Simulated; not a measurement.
# Electrostatic potential of two layers of 2H-VSe₂

Two layers of 2H-VSe₂ between vacuum on both sides (LDA, 24 × 24 k-points in the plane). The curve is the electrostatic potential energy of an electron, averaged over planes parallel to the surface; zero is the Fermi level.

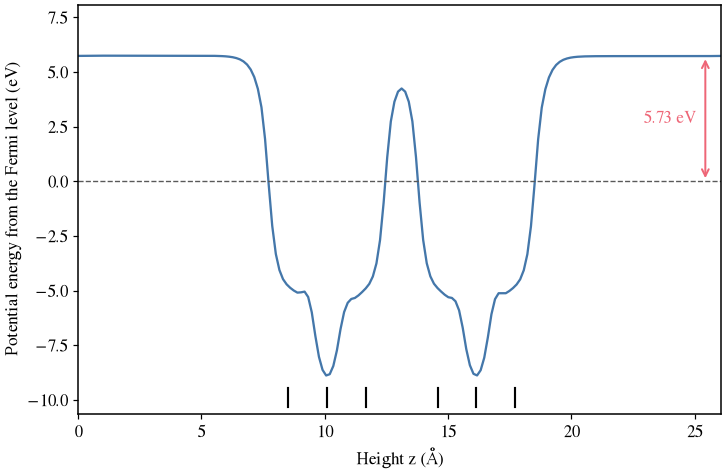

Away from the layers the potential is flat, and its height above the Fermi level is the work function: 5.73 eV on the upper face and 5.75 eV on the lower one. The ticks at the foot mark the six atomic layers, 9.2 Å from the first to the last. Near the atoms the curve depends on how their cores are smoothed; only its flat parts count here. The sheet is a model: the run doesn't tell whether it can be made.

Values given without a source come from calculations.

Measured cost: 86 s on 8 threads of Arm Neoverse V2, shared host (SCF and DOS, LDA, spin-polarised, VSe2, 6 atoms, k-mesh 24×24×1, cutoff 420 eV).
